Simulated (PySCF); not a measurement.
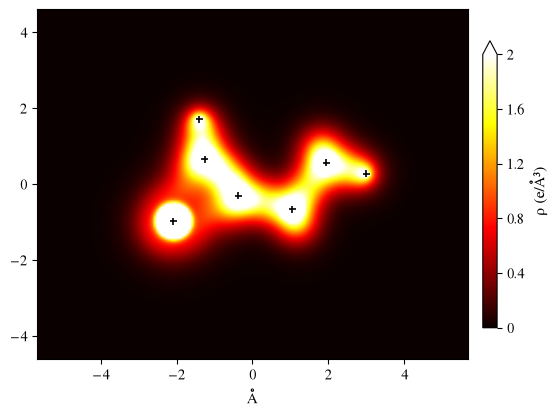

The electron density on a plane through atoms (crosses mark nuclei in the plane).

Level of theory: PBE0/def2-SVPD, SCF density, gas phase (PySCF).

Candidates:
A. C2Cl2N2S2Si (SMILES S=C=N[Si](Cl)(Cl)N=C=S)
B. C6NO6W (SMILES O=C=[N][W-](<-[C-]#[O+])(<-[C-]#[O+])(<-[C-]#[O+])(<-[C-]#[O+])<-[C-]#[O+]) (charge −1)
C. C5H9P (SMILES CCC1=CP1C)

**Which candidate gave the map?**

Candidate C: C5H9P on the plane of atoms C4, C3 and P5, which holds C, P and H. C–C (1.31 Å): ρ is about 2.3 e/Å³ halfway. C–P (1.84 Å): the density is about 1 e/Å³ at the midpoint, with its minimum of 0.9 e/Å³ about 1.1 Å from C.

Cost: 3 timed runs behind this (TDDFT PBE0/def2-SVPD; inputs of 9 to 15 atoms) took 19 s to 3.4 min of wall time each, on one thread of various Arm Neoverse and Intel Xeon processors. The hosts were shared, so the times are rough.
